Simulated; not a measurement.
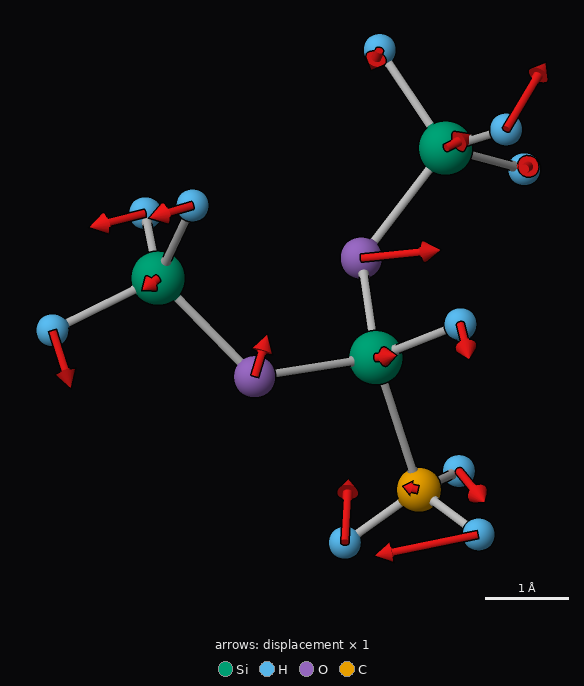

A relaxation of CH₁₀O₂Si₃. The starting structure is drawn; red arrows show the displacements, at their true length. The two geometries are superimposed by the best rigid fit.

Style: ball-and-stick. Shown at a tilt.

The run prepares the start of a later molecular dynamics calculation, from a guessed geometry.

These are results of an electronic-structure code, RKS BHLYP/6-31G, not measurements. Settings: no spin polarisation; force threshold 0.02 eV/Å; at most 40 steps.

Q: Describe the change and its energy.

A: After 12 accepted moves (14 points after the start) the energy has fallen by 76.9 kJ/mol. Largest force component: 2 eV/Å at the start, 0.016 eV/Å at the end. The line search rejected the trial steps at points 8, 11 of the run, counted from 0. The atom that moves furthest after the best rigid fit is an H atom (1.31 Å). Largest moves by element: H 1.31 Å, O 1.07 Å, Si 0.45 Å, C 0.21 Å. Near-neighbour distances that change, for instance: Si–Si 2.980 → 3.337 Å, H–Si 1.460 → 1.491 Å, C–H 1.110 → 1.087 Å, C–Si 1.869 → 1.879 Å. Among the angles between lasting bonds that change: Si–O–Si 125.0° → 172.1°, H–Si–C 109.5° → 113.0°. Among other motions, groups turn about C–Si by about 35°.

Limits of the set-up: the basis has no polarisation functions, which atoms past neon need.

The BHLYP/6-31G relaxation behind this (16 atoms in its input) took 2 min (wall time) on one thread of Arm Neoverse V1, with a peak memory of 0.22 GiB. The command was `dft run input.yaml --threads 1 --pin off --max-ram 2048MiB --backend cpu --events-out ev --progress --plain --runs-dir out`. The host was shared with other jobs. The program was a development build.
